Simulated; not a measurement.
## Electronic structure of ClGeH$_{3}$O$_{3}$···HBr in real space

```xyz
10

Ge   -0.1863   -0.1469   -0.0063
O     0.0115   -0.2342    1.7366
H    -0.7493   -0.5171    2.2255
O     1.3580   -0.1959   -0.7684
H     1.9662   -0.8541   -0.4649
O    -1.1018    1.2377   -0.4727
H    -1.6366    1.1624   -1.2494
Cl   -1.3511   -1.8710   -0.5784
Br    1.6665    2.6495    1.3359
H     1.2036    1.5591    2.2358
```

Not at a stationary point (largest force 1.9 eV/Å).

All numbers below come from an electronic-structure code, RHF/def2-SVP.

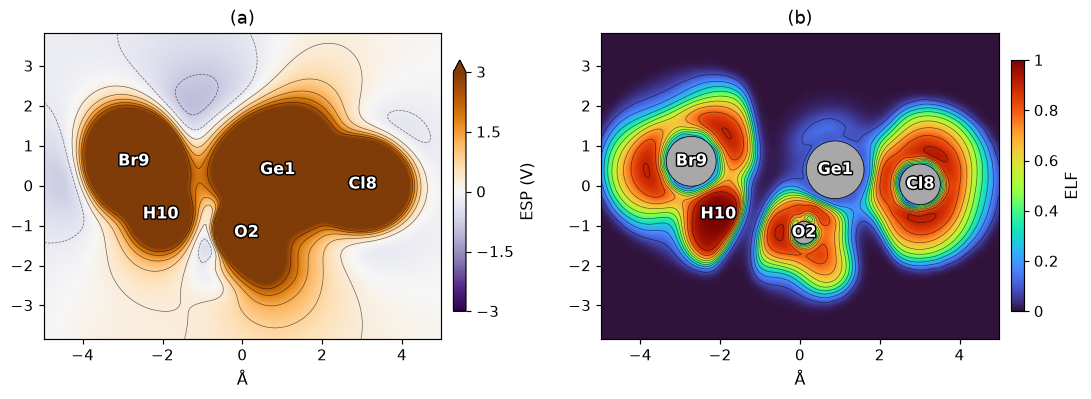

Figure 1. (a) electrostatic potential; (b) electron localisation function on the plane of atoms O2, Ge1 and Cl8. Grey discs cover the atomic cores in the ELF map.

Q: Read the bonding off the picture.

A: Atoms in the plane: Ge, O, Cl, Br and H. O2···H10 (2.21 Å): the ELF dips to about 0.05 between them. Ge–Cl (2.16 Å): the ELF peaks at about 0.85 in the valence shell of Cl, 0.9 Å from its nucleus, and is about 0.70 at the midpoint. Br–H (1.49 Å): the ELF climbs to about 1 towards the hydrogen, as it does in any bond to H. The ELF also peaks beside Cl8 and Br9, away from the bonds: lone-pair regions. Outside the dense part of the complex the potential is most negative (−1.0 V) near Br9.

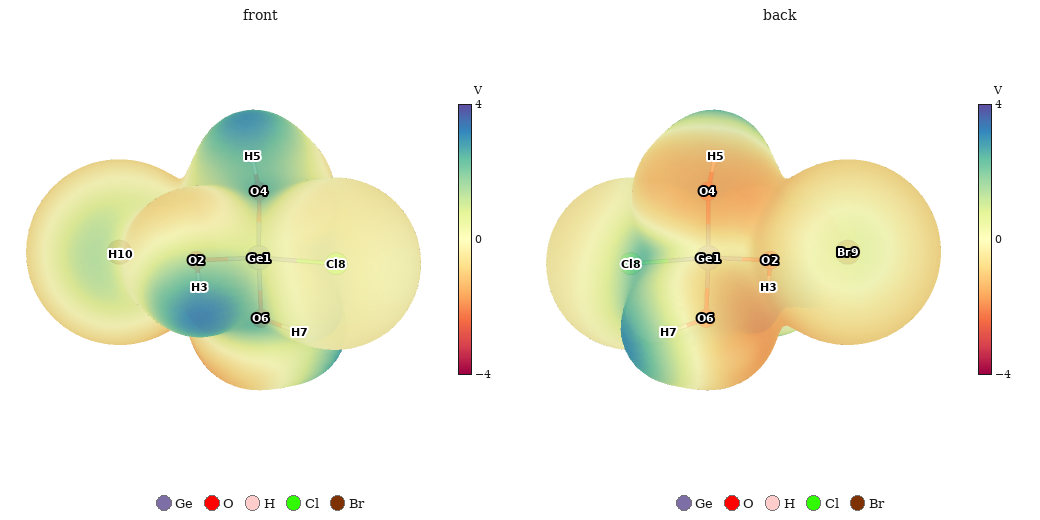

Figure 2. The molecular electrostatic potential painted on the density surface at 0.002 e/bohr³, seen from the front and from behind; red is negative and blue positive.

Q: Describe the electrostatic potential map.

A: The most negative region (about −1.7 V, or −39 kcal/mol for a unit charge) lies over O6, the most positive (about +3.1 V, or +71 kcal/mol for a unit charge) over H3, H5 and H7. Br9 shows a σ-hole: about +0.4 V, or +9 kcal/mol for a unit charge at the tip opposite its bond, against about −1.0 V, or −23 kcal/mol for a unit charge on its flanks. O6 is a likely acceptor of a hydrogen bond.

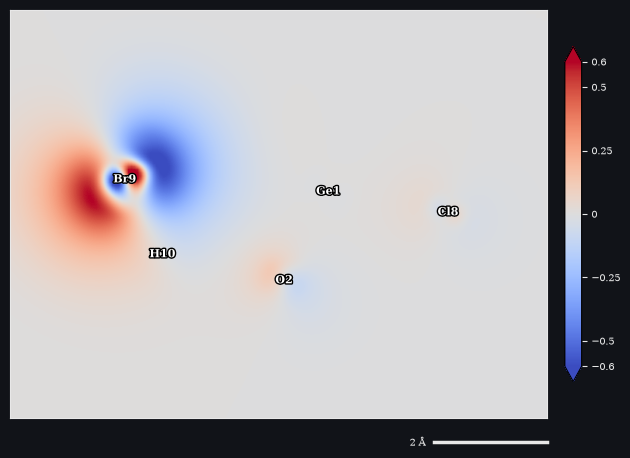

Figure 3. The HOMO on the plane of atoms O2, Ge1 and Cl8 (values in Å⁻³ᐟ²; the overall sign is arbitrary).

Q: What is the character of this orbital?

A: Its weight (Hirshfeld) is mainly on Br9 (about 95 %); largely a lone pair of Br9. Its energy is −11.19 eV.

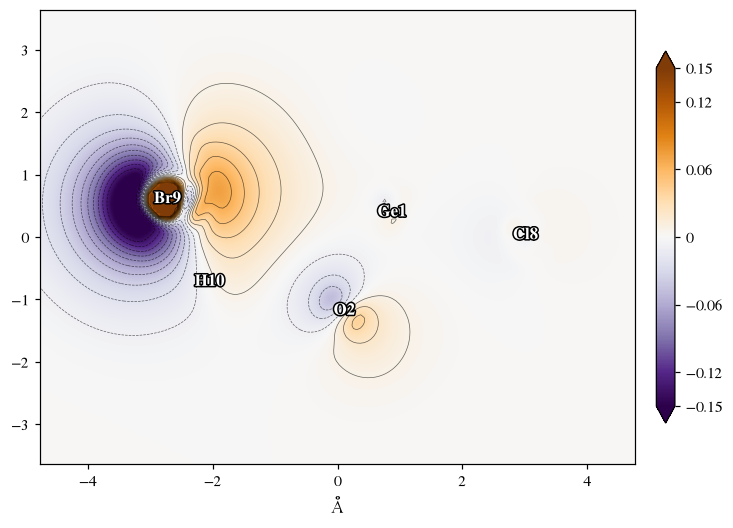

Figure 4. The HOMO−1 on the plane of atoms O2, Ge1 and Cl8 (values in Å⁻³ᐟ²; the overall sign is arbitrary).

Q: Describe this orbital and give its energy.

A: By Hirshfeld shares it lies mainly on Br9 (about 95 %); largely a lone pair of Br9. Its energy is −11.20 eV.

Cost: the run behind this (10 atoms in its input) took 28 s on 4 threads of Arm Neoverse V2, with a peak memory of 0.44 GiB. Launch command: `dft run input.yaml --threads 4 --pin off --max-ram 5120MiB --backend cpu --events-out ev --progress --plain --runs-dir out`. The host was shared, and the program was a development build.
